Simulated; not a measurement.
**SiPN₂H₉: molecular dynamics (part 1 of 3)**

The run: molecular dynamics of SiPN₂H₉. Method and program: RKS r2SCAN-D4/6-31G*.

It belongs to a series of runs on one base structure; here: dynamics from the highest image of the converged band. Figures and captions count atoms from 1; the log counts them from 0 in places.

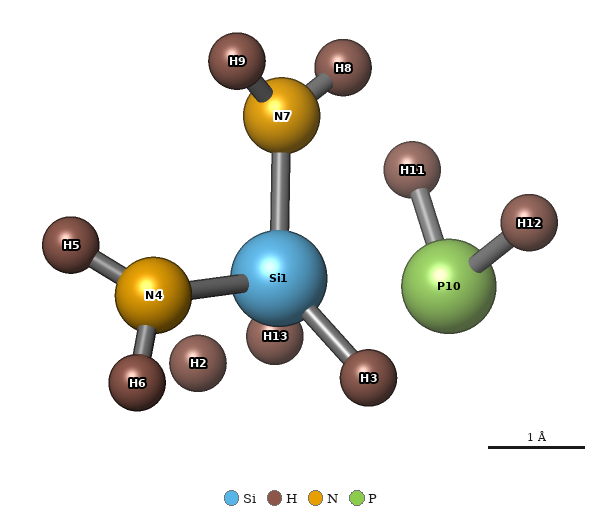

Fig. 1: The input geometry (ball-and-stick view, seen at a tilt; atoms are numbered from 1 in the order of the input). Bond lengths as drawn: H–N 1.01 Å, H–P 1.43 Å, H–Si 1.48 Å and N–Si 1.70 to 1.73 Å.

**Input**
```yaml
crystal:
  periodic: [false, false, false]
  atoms:
    - { symbol: Si, position_ang: [0.066641, -0.193252, -0.113279] }
    - { symbol: H, position_ang: [-0.229763, 0.156505, 1.574078] }
    - { symbol: H, position_ang: [1.476492, 0.240847, -0.237898] }
    - { symbol: "N", position_ang: [-0.770893, 1.22962, -0.637176] }
    - { symbol: H, position_ang: [-1.781587, 1.307136, -0.615091] }
    - { symbol: H, position_ang: [-0.336872, 2.132226, -0.485127] }
    - { symbol: "N", position_ang: [-0.909454, -1.387372, -0.838493] }
    - { symbol: H, position_ang: [-0.746375, -2.378772, -0.749948] }
    - { symbol: H, position_ang: [-1.545988, -1.131069, -1.584431] }
    - { symbol: P, position_ang: [1.332083, -2.22126, 1.228414] }
    - { symbol: H, position_ang: [0.249374, -3.153503, 1.260344] }
    - { symbol: H, position_ang: [1.721285, -2.590779, -0.093835] }
    - { symbol: H, position_ang: [0.216656, -0.655426, 1.543342] }
basis:
  gaussian: { orbitals: "6-31G*" }
hamiltonian:
  xc: r2scan
  dispersion: d4
md:
  timestep: 0.5
  n_steps: 200
  ensemble: nve
  temperature: 300.0
  initial_velocities: maxwell_boltzmann
  seed: 10206
```

Run on 2 threads of Arm Neoverse V2, 24 GiB of memory available, shared host.

Run as:
```bash
dft run input.yaml --threads 2 --pin off --max-ram 3072MiB --backend cpu --events-out ev --progress --plain --runs-dir out
```

**Log**
```
Engine: dft, aarch64-unknown-linux-gnu
Functional definition: r2SCAN
  parameter k0 = 0.174
  parameter k1 = 0.065
  parameter a1 = 4.9479
  exchange = r2scan_x(k0 = k0, k1 = k1, a1 = a1)
  correlation = r2scan_c
1188 factors; their error is unknown
mean field evaluation 1: about -20275.4791 eV, gradient 7.6e1 eV
mean field evaluation 2: about -20246.6950 eV, gradient 1.3e2 eV
mean field evaluation 4: about -20286.7033 eV, gradient 8.3e0 eV
mean field evaluation 8: about -20286.9127 eV, gradient 1.6e-1 eV
mean field evaluation 16: about -20286.8476 eV, gradient 2.5e-4 eV
mean field -20286.84763912 eV, -745.5278998184 hartree, gradient 1.7e-5 eV, S^2 0.000000; 0 other end points of the search recorded, 0 dependent functions left out
the calculation of the forces begins
reference -20286.84764863 eV, -745.5279001679 hartree; 26, 26 occupied and 60, 60 virtual orbitals, 1188 factors
md step     0: t =     0.00 fs  T =   300.0 K  F+E_penalty+E_count = -20286.92042950 eV  E_kin = 0.426558 eV  conserved = -20286.49387150 eV  (28 SCF iters)
these checks for a lower state are left out or cut short: starts, cluster_reference, orbital_swaps, neighbouring_geometries, increment
1188 factors; their error is unknown
mean field -20286.83256586 eV, -745.5273458865 hartree, gradient 7.4e-6 eV, S^2 0.000000; 0 other end points of the search recorded, 0 dependent functions left out
the calculation of the forces begins
reference -20286.83257537 eV, -745.5273462359 hartree; 26, 26 occupied and 60, 60 virtual orbitals, 1188 factors
md step     1: t =     0.50 fs  T =   289.7 K  F+E_penalty+E_count = -20286.90555965 eV  E_kin = 0.411972 eV  conserved = -20286.49358729 eV  (31 SCF iters)
[... from here on the SCF iterations and repeated set-up lines of each step are left out, up to the last step ...]
md step     2: t =     1.00 fs  T =   262.2 K  F+E_penalty+E_count = -20286.86560278 eV  E_kin = 0.372870 eV  conserved = -20286.49273298 eV  (30 SCF iters)
md step     3: t =     1.50 fs  T =   226.7 K  F+E_penalty+E_count = -20286.81399929 eV  E_kin = 0.322362 eV  conserved = -20286.49163731 eV  (31 SCF iters)
md step     4: t =     2.00 fs  T =   194.7 K  F+E_penalty+E_count = -20286.76770458 eV  E_kin = 0.276883 eV  conserved = -20286.49082194 eV  (31 SCF iters)
md step     5: t =     2.50 fs  T =   174.8 K  F+E_penalty+E_count = -20286.73927464 eV  E_kin = 0.248604 eV  conserved = -20286.49067043 eV  (32 SCF iters)
md step     6: t =     3.00 fs  T =   168.8 K  F+E_penalty+E_count = -20286.73111850 eV  E_kin = 0.239966 eV  conserved = -20286.49115220 eV  (33 SCF iters)
md step     7: t =     3.50 fs  T =   171.6 K  F+E_penalty+E_count = -20286.73589992 eV  E_kin = 0.244021 eV  conserved = -20286.49187891 eV  (32 SCF iters)
md step     8: t =     4.00 fs  T =   175.7 K  F+E_penalty+E_count = -20286.74229978 eV  E_kin = 0.249879 eV  conserved = -20286.49242068 eV  (31 SCF iters)
md step     9: t =     4.50 fs  T =   175.2 K  F+E_penalty+E_count = -20286.74159671 eV  E_kin = 0.249039 eV  conserved = -20286.49255743 eV  (32 SCF iters)
md step    10: t =     5.00 fs  T =   168.1 K  F+E_penalty+E_count = -20286.73126924 eV  E_kin = 0.238964 eV  conserved = -20286.49230533 eV  (32 SCF iters)
md step    11: t =     5.50 fs  T =   156.9 K  F+E_penalty+E_count = -20286.71494755 eV  E_kin = 0.223123 eV  conserved = -20286.49182410 eV  (32 SCF iters)
md step    12: t =     6.00 fs  T =   146.7 K  F+E_penalty+E_count = -20286.69998422 eV  E_kin = 0.208657 eV  conserved = -20286.49132710 eV  (32 SCF iters)
md step    13: t =     6.50 fs  T =   142.8 K  F+E_penalty+E_count = -20286.69405828 eV  E_kin = 0.203035 eV  conserved = -20286.49102331 eV  (33 SCF iters)
md step    14: t =     7.00 fs  T =   148.2 K  F+E_penalty+E_count = -20286.70183852 eV  E_kin = 0.210779 eV  conserved = -20286.49105963 eV  (33 SCF iters)
md step    15: t =     7.50 fs  T =   162.6 K  F+E_penalty+E_count = -20286.72267241 eV  E_kin = 0.231211 eV  conserved = -20286.49146190 eV  (32 SCF iters)
md step    16: t =     8.00 fs  T =   181.5 K  F+E_penalty+E_count = -20286.75022305 eV  E_kin = 0.258114 eV  conserved = -20286.49210856 eV  (31 SCF iters)
md step    17: t =     8.50 fs  T =   198.1 K  F+E_penalty+E_count = -20286.77443451 eV  E_kin = 0.281674 eV  conserved = -20286.49276035 eV  (30 SCF iters)
md step    18: t =     9.00 fs  T =   205.5 K  F+E_penalty+E_count = -20286.78531856 eV  E_kin = 0.292179 eV  conserved = -20286.49314001 eV  (32 SCF iters)
md step    19: t =     9.50 fs  T =   199.9 K  F+E_penalty+E_count = -20286.77729978 eV  E_kin = 0.284265 eV  conserved = -20286.49303511 eV  (32 SCF iters)
md step    20: t =    10.00 fs  T =   182.9 K  F+E_penalty+E_count = -20286.75241650 eV  E_kin = 0.259994 eV  conserved = -20286.49242281 eV  (32 SCF iters)
md step    21: t =    10.50 fs  T =   161.0 K  F+E_penalty+E_count = -20286.72047871 eV  E_kin = 0.228925 eV  conserved = -20286.49155328 eV  (33 SCF iters)
md step    22: t =    11.00 fs  T =   143.6 K  F+E_penalty+E_count = -20286.69507161 eV  E_kin = 0.204199 eV  conserved = -20286.49087304 eV  (33 SCF iters)
md step    23: t =    11.50 fs  T =   137.8 K  F+E_penalty+E_count = -20286.68674998 eV  E_kin = 0.196001 eV  conserved = -20286.49074924 eV  (32 SCF iters)
md step    24: t =    12.00 fs  T =   145.1 K  F+E_penalty+E_count = -20286.69754291 eV  E_kin = 0.206344 eV  conserved = -20286.49119843 eV  (32 SCF iters)
md step    25: t =    12.50 fs  T =   160.9 K  F+E_penalty+E_count = -20286.72066232 eV  E_kin = 0.228765 eV  conserved = -20286.49189769 eV  (31 SCF iters)
md step    26: t =    13.00 fs  T =   177.8 K  F+E_penalty+E_count = -20286.74529128 eV  E_kin = 0.252841 eV  conserved = -20286.49245040 eV  (30 SCF iters)
md step    27: t =    13.50 fs  T =   189.9 K  F+E_penalty+E_count = -20286.76263430 eV  E_kin = 0.270006 eV  conserved = -20286.49262802 eV  (31 SCF iters)
md step    28: t =    14.00 fs  T =   195.0 K  F+E_penalty+E_count = -20286.76960981 eV  E_kin = 0.277195 eV  conserved = -20286.49241453 eV  (31 SCF iters)
md step    29: t =    14.50 fs  T =   195.1 K  F+E_penalty+E_count = -20286.76928576 eV  E_kin = 0.277356 eV  conserved = -20286.49192967 eV  (31 SCF iters)
md step    30: t =    15.00 fs  T =   195.3 K  F+E_penalty+E_count = -20286.76906328 eV  E_kin = 0.277712 eV  conserved = -20286.49135134 eV  (31 SCF iters)
md step    31: t =    15.50 fs  T =   201.8 K  F+E_penalty+E_count = -20286.77782280 eV  E_kin = 0.286954 eV  conserved = -20286.49086921 eV  (31 SCF iters)
md step    32: t =    16.00 fs  T =   219.6 K  F+E_penalty+E_count = -20286.80288175 eV  E_kin = 0.312241 eV  conserved = -20286.49064047 eV  (31 SCF iters)
md step    33: t =    16.50 fs  T =   250.9 K  F+E_penalty+E_count = -20286.84753534 eV  E_kin = 0.356796 eV  conserved = -20286.49073908 eV  (29 SCF iters)
md step    34: t =    17.00 fs  T =   294.6 K  F+E_penalty+E_count = -20286.90996519 eV  E_kin = 0.418837 eV  conserved = -20286.49112785 eV  (30 SCF iters)
md step    35: t =    17.50 fs  T =   346.2 K  F+E_penalty+E_count = -20286.98396054 eV  E_kin = 0.492298 eV  conserved = -20286.49166234 eV  (30 SCF iters)
md step    36: t =    18.00 fs  T =   400.3 K  F+E_penalty+E_count = -20287.06131779 eV  E_kin = 0.569177 eV  conserved = -20286.49214114 eV  (29 SCF iters)
md step    37: t =    18.50 fs  T =   452.0 K  F+E_penalty+E_count = -20287.13512505 eV  E_kin = 0.642742 eV  conserved = -20286.49238346 eV  (30 SCF iters)
md step    38: t =    19.00 fs  T =   499.5 K  F+E_penalty+E_count = -20287.20260349 eV  E_kin = 0.710251 eV  conserved = -20286.49235205 eV  (30 SCF iters)
md step    39: t =    19.50 fs  T =   543.9 K  F+E_penalty+E_count = -20287.26564174 eV  E_kin = 0.773383 eV  conserved = -20286.49225899 eV  (29 SCF iters)
md step    40: t =    20.00 fs  T =   587.2 K  F+E_penalty+E_count = -20287.32750675 eV  E_kin = 0.834961 eV  conserved = -20286.49254588 eV  (30 SCF iters, 3 dispersion substeps)
md step    41: t =    20.50 fs  T =   627.9 K  F+E_penalty+E_count = -20287.38637673 eV  E_kin = 0.892800 eV  conserved = -20286.49357673 eV  (28 SCF iters, 3 dispersion substeps)
md step    42: t =    21.00 fs  T =   657.6 K  F+E_penalty+E_count = -20287.43019227 eV  E_kin = 0.934973 eV  conserved = -20286.49521881 eV  (30 SCF iters, 3 dispersion substeps)
md step    43: t =    21.50 fs  T =   662.8 K  F+E_penalty+E_count = -20287.43904621 eV  E_kin = 0.942422 eV  conserved = -20286.49662383 eV  (29 SCF iters, 3 dispersion substeps)
md step    44: t =    22.00 fs  T =   633.7 K  F+E_penalty+E_count = -20287.39767945 eV  E_kin = 0.901078 eV  conserved = -20286.49660145 eV  (29 SCF iters, 3 dispersion substeps)
md step    45: t =    22.50 fs  T =   575.1 K  F+E_penalty+E_count = -20287.31228496 eV  E_kin = 0.817743 eV  conserved = -20286.49454211 eV  (30 SCF iters, 3 dispersion substeps)
md step    46: t =    23.00 fs  T =   511.3 K  F+E_penalty+E_count = -20287.21824762 eV  E_kin = 0.726967 eV  conserved = -20286.49128057 eV  (30 SCF iters, 3 dispersion substeps)
md step    47: t =    23.50 fs  T =   476.6 K  F+E_penalty+E_count = -20287.16660645 eV  E_kin = 0.677648 eV  conserved = -20286.48895868 eV  (30 SCF iters, 3 dispersion substeps)
md step    48: t =    24.00 fs  T =   494.9 K  F+E_penalty+E_count = -20287.19293332 eV  E_kin = 0.703710 eV  conserved = -20286.48922356 eV  (30 SCF iters, 3 dispersion substeps)
md step    49: t =    24.50 fs  T =   564.2 K  F+E_penalty+E_count = -20287.29380880 eV  E_kin = 0.802168 eV  conserved = -20286.49164109 eV  (30 SCF iters, 3 dispersion substeps)
md step    50: t =    25.00 fs  T =   659.8 K  F+E_penalty+E_count = -20287.43251929 eV  E_kin = 0.938160 eV  conserved = -20286.49435891 eV  (30 SCF iters, 3 dispersion substeps)
md step    51: t =    25.50 fs  T =   752.1 K  F+E_penalty+E_count = -20287.56536004 eV  E_kin = 1.069376 eV  conserved = -20286.49598371 eV  (30 SCF iters, 3 dispersion substeps)
md step    52: t =    26.00 fs  T =   820.5 K  F+E_penalty+E_count = -20287.66292372 eV  E_kin = 1.166593 eV  conserved = -20286.49633109 eV  (30 SCF iters, 3 dispersion substeps)
md step    53: t =    26.50 fs  T =   857.2 K  F+E_penalty+E_count = -20287.71466607 eV  E_kin = 1.218779 eV  conserved = -20286.49588737 eV  (29 SCF iters, 3 dispersion substeps)
md step    54: t =    27.00 fs  T =   863.6 K  F+E_penalty+E_count = -20287.72307984 eV  E_kin = 1.227962 eV  conserved = -20286.49511777 eV  (30 SCF iters, 3 dispersion substeps)
md step    55: t =    27.50 fs  T =   846.0 K  F+E_penalty+E_count = -20287.69714368 eV  E_kin = 1.202919 eV  conserved = -20286.49422456 eV  (30 SCF iters, 3 dispersion substeps)
md step    56: t =    28.00 fs  T =   813.0 K  F+E_penalty+E_count = -20287.64913837 eV  E_kin = 1.155911 eV  conserved = -20286.49322783 eV  (30 SCF iters, 3 dispersion substeps)
md step    57: t =    28.50 fs  T =   774.7 K  F+E_penalty+E_count = -20287.59377063 eV  E_kin = 1.101576 eV  conserved = -20286.49219457 eV  (30 SCF iters, 3 dispersion substeps)
md step    58: t =    29.00 fs  T =   742.1 K  F+E_penalty+E_count = -20287.54658732 eV  E_kin = 1.055227 eV  conserved = -20286.49136005 eV  (28 SCF iters, 3 dispersion substeps)
md step    59: t =    29.50 fs  T =   723.7 K  F+E_penalty+E_count = -20287.52006186 eV  E_kin = 1.029037 eV  conserved = -20286.49102522 eV  (31 SCF iters, 3 dispersion substeps)
md step    60: t =    30.00 fs  T =   722.8 K  F+E_penalty+E_count = -20287.51901132 eV  E_kin = 1.027724 eV  conserved = -20286.49128733 eV  (31 SCF iters, 3 dispersion substeps)
md step    61: t =    30.50 fs  T =   736.5 K  F+E_penalty+E_count = -20287.53916390 eV  E_kin = 1.047258 eV  conserved = -20286.49190631 eV  (30 SCF iters, 3 dispersion substeps)
md step    62: t =    31.00 fs  T =   758.4 K  F+E_penalty+E_count = -20287.57074766 eV  E_kin = 1.078287 eV  conserved = -20286.49246025 eV  (30 SCF iters, 3 dispersion substeps)
md step    63: t =    31.50 fs  T =   782.2 K  F+E_penalty+E_count = -20287.60481330 eV  E_kin = 1.112175 eV  conserved = -20286.49263851 eV  (30 SCF iters, 3 dispersion substeps)
md step    64: t =    32.00 fs  T =   805.8 K  F+E_penalty+E_count = -20287.63805886 eV  E_kin = 1.145665 eV  conserved = -20286.49239380 eV  (31 SCF iters, 3 dispersion substeps)
md step    65: t =    32.50 fs  T =   831.2 K  F+E_penalty+E_count = -20287.67375379 eV  E_kin = 1.181847 eV  conserved = -20286.49190640 eV  (30 SCF iters, 3 dispersion substeps)
md step    66: t =    33.00 fs  T =   863.4 K  F+E_penalty+E_count = -20287.71914920 eV  E_kin = 1.227684 eV  conserved = -20286.49146505 eV  (31 SCF iters, 3 dispersion substeps)
md step    67: t =    33.50 fs  T =   907.1 K  F+E_penalty+E_count = -20287.78107868 eV  E_kin = 1.289714 eV  conserved = -20286.49136447 eV  (28 SCF iters, 3 dispersion substeps)
md step    68: t =    34.00 fs  T =   963.3 K  F+E_penalty+E_count = -20287.86143068 eV  E_kin = 1.369614 eV  conserved = -20286.49181691 eV  (29 SCF iters, 3 dispersion substeps)
md step    69: t =    34.50 fs  T =  1027.6 K  F+E_penalty+E_count = -20287.95398152 eV  E_kin = 1.461127 eV  conserved = -20286.49285433 eV  (28 SCF iters, 3 dispersion substeps)
md step    70: t =    35.00 fs  T =  1090.0 K  F+E_penalty+E_count = -20288.04409264 eV  E_kin = 1.549850 eV  conserved = -20286.49424292 eV  (28 SCF iters, 3 dispersion substeps)
md step    71: t =    35.50 fs  T =  1137.2 K  F+E_penalty+E_count = -20288.11244900 eV  E_kin = 1.616982 eV  conserved = -20286.49546668 eV  (29 SCF iters, 3 dispersion substeps)
md step    72: t =    36.00 fs  T =  1158.5 K  F+E_penalty+E_count = -20288.14305352 eV  E_kin = 1.647235 eV  conserved = -20286.49581837 eV  (30 SCF iters, 3 dispersion substeps)
md step    73: t =    36.50 fs  T =  1152.5 K  F+E_penalty+E_count = -20288.13352771 eV  E_kin = 1.638763 eV  conserved = -20286.49476452 eV  (30 SCF iters, 3 dispersion substeps)
md step    74: t =    37.00 fs  T =  1132.2 K  F+E_penalty+E_count = -20288.10234846 eV  E_kin = 1.609861 eV  conserved = -20286.49248790 eV  (30 SCF iters, 3 dispersion substeps)
md step    75: t =    37.50 fs  T =  1121.8 K  F+E_penalty+E_count = -20288.08524095 eV  E_kin = 1.595076 eV  conserved = -20286.49016475 eV  (30 SCF iters, 3 dispersion substeps)
md step    76: t =    38.00 fs  T =  1145.1 K  F+E_penalty+E_count = -20288.11754491 eV  E_kin = 1.628217 eV  conserved = -20286.48932794 eV  (30 SCF iters, 3 dispersion substeps)
md step    77: t =    38.50 fs  T =  1210.7 K  F+E_penalty+E_count = -20288.21212893 eV  E_kin = 1.721513 eV  conserved = -20286.49061602 eV  (27 SCF iters, 3 dispersion substeps)
md step    78: t =    39.00 fs  T =  1305.9 K  F+E_penalty+E_count = -20288.35007056 eV  E_kin = 1.856811 eV  conserved = -20286.49325926 eV  (29 SCF iters, 3 dispersion substeps)
md step    79: t =    39.50 fs  T =  1403.4 K  F+E_penalty+E_count = -20288.49132490 eV  E_kin = 1.995473 eV  conserved = -20286.49585240 eV  (29 SCF iters, 3 dispersion substeps)
md step    80: t =    40.00 fs  T =  1475.5 K  F+E_penalty+E_count = -20288.59523157 eV  E_kin = 2.097886 eV  conserved = -20286.49734555 eV  (30 SCF iters, 3 dispersion substeps)
md step    81: t =    40.50 fs  T =  1504.6 K  F+E_penalty+E_count = -20288.63673916 eV  E_kin = 2.139319 eV  conserved = -20286.49741968 eV  (30 SCF iters, 3 dispersion substeps)
md step    82: t =    41.00 fs  T =  1488.2 K  F+E_penalty+E_count = -20288.61226781 eV  E_kin = 2.115972 eV  conserved = -20286.49629602 eV  (30 SCF iters, 3 dispersion substeps)
md step    83: t =    41.50 fs  T =  1436.5 K  F+E_penalty+E_count = -20288.53702628 eV  E_kin = 2.042550 eV  conserved = -20286.49447620 eV  (30 SCF iters, 3 dispersion substeps)
md step    84: t =    42.00 fs  T =  1368.0 K  F+E_penalty+E_count = -20288.43763814 eV  E_kin = 1.945097 eV  conserved = -20286.49254109 eV  (30 SCF iters, 3 dispersion substeps)
md step    85: t =    42.50 fs  T =  1302.6 K  F+E_penalty+E_count = -20288.34312934 eV  E_kin = 1.852107 eV  conserved = -20286.49102216 eV  (30 SCF iters, 3 dispersion substeps)
md step    86: t =    43.00 fs  T =  1256.3 K  F+E_penalty+E_count = -20288.27658174 eV  E_kin = 1.786316 eV  conserved = -20286.49026544 eV  (29 SCF iters, 3 dispersion substeps)
md step    87: t =    43.50 fs  T =  1237.3 K  F+E_penalty+E_count = -20288.24962462 eV  E_kin = 1.759292 eV  conserved = -20286.49033275 eV  (29 SCF iters, 3 dispersion substeps)
md step    88: t =    44.00 fs  T =  1245.0 K  F+E_penalty+E_count = -20288.26125113 eV  E_kin = 1.770238 eV  conserved = -20286.49101359 eV  (30 SCF iters, 3 dispersion substeps)
md step    89: t =    44.50 fs  T =  1272.2 K  F+E_penalty+E_count = -20288.30084346 eV  E_kin = 1.808897 eV  conserved = -20286.49194625 eV  (30 SCF iters, 3 dispersion substeps)
md step    90: t =    45.00 fs  T =  1308.7 K  F+E_penalty+E_count = -20288.35362870 eV  E_kin = 1.860851 eV  conserved = -20286.49277817 eV  (28 SCF iters, 3 dispersion substeps)
md step    91: t =    45.50 fs  T =  1345.4 K  F+E_penalty+E_count = -20288.40617718 eV  E_kin = 1.912912 eV  conserved = -20286.49326538 eV  (29 SCF iters, 3 dispersion substeps)
md step    92: t =    46.00 fs  T =  1376.4 K  F+E_penalty+E_count = -20288.45032825 eV  E_kin = 1.957022 eV  conserved = -20286.49330662 eV  (29 SCF iters, 3 dispersion substeps)
md step    93: t =    46.50 fs  T =  1400.9 K  F+E_penalty+E_count = -20288.48486919 eV  E_kin = 1.991906 eV  conserved = -20286.49296362 eV  (30 SCF iters, 3 dispersion substeps)
md step    94: t =    47.00 fs  T =  1422.2 K  F+E_penalty+E_count = -20288.51463719 eV  E_kin = 2.022178 eV  conserved = -20286.49245894 eV  (29 SCF iters, 3 dispersion substeps)
md step    95: t =    47.50 fs  T =  1445.2 K  F+E_penalty+E_count = -20288.54703881 eV  E_kin = 2.054888 eV  conserved = -20286.49215091 eV  (29 SCF iters, 3 dispersion substeps)
md step    96: t =    48.00 fs  T =  1472.8 K  F+E_penalty+E_count = -20288.58657295 eV  E_kin = 2.094163 eV  conserved = -20286.49240956 eV  (29 SCF iters, 3 dispersion substeps)
md step    97: t =    48.50 fs  T =  1502.3 K  F+E_penalty+E_count = -20288.62948362 eV  E_kin = 2.136121 eV  conserved = -20286.49336244 eV  (29 SCF iters, 3 dispersion substeps)
md step    98: t =    49.00 fs  T =  1524.3 K  F+E_penalty+E_count = -20288.66214430 eV  E_kin = 2.167408 eV  conserved = -20286.49473586 eV  (29 SCF iters, 3 dispersion substeps)
md step    99: t =    49.50 fs  T =  1525.8 K  F+E_penalty+E_count = -20288.66540408 eV  E_kin = 2.169468 eV  conserved = -20286.49593596 eV  (29 SCF iters, 3 dispersion substeps)
md step   100: t =    50.00 fs  T =  1496.3 K  F+E_penalty+E_count = -20288.62378576 eV  E_kin = 2.127545 eV  conserved = -20286.49624079 eV  (29 SCF iters, 3 dispersion substeps)
md step   101: t =    50.50 fs  T =  1435.5 K  F+E_penalty+E_count = -20288.53619942 eV  E_kin = 2.041076 eV  conserved = -20286.49512368 eV  (29 SCF iters, 3 dispersion substeps)
md step   102: t =    51.00 fs  T =  1357.9 K  F+E_penalty+E_count = -20288.42335601 eV  E_kin = 1.930731 eV  conserved = -20286.49262488 eV  (29 SCF iters, 3 dispersion substeps)
```
